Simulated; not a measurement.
# Phonon sideband

A model of a colour centre with displaced harmonic modes; the modes are chosen for illustration and stand for no material. The left panel shows two vibrations and how strongly an electronic transition excites each, the right one the spectrum that follows at 0 K. The transition without any vibration lies at 4.002 eV (dashed).

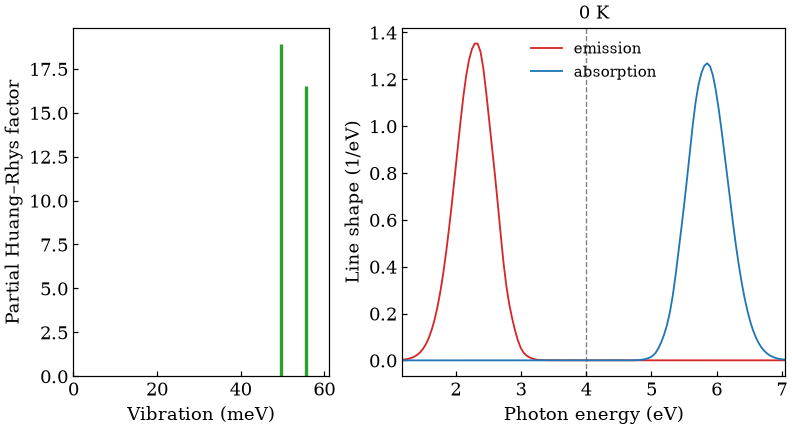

The Huang–Rhys factors add up to 35.40, the mean number of quanta that the transition leaves behind at low temperature. The mode at 49.6 meV carries the largest part of the relaxation energy, which is 1.85 eV in all. At absolute zero the zero-phonon line has a share exp(−35.40) = 4.2 × 10⁻¹⁶ of the line shape, before the factor of the photon energy that emission and absorption add, so the spectrum is all sideband. Emission peaks at 2.290 eV and absorption at 5.854 eV, on either side of the zero-phonon line.

Unless a measurement is named, the values are calculated.

The run (sum-sidebands (post-processing)) took 0.76 s on 1 thread of AMD EPYC 7R43 (Zen 3), shared host.
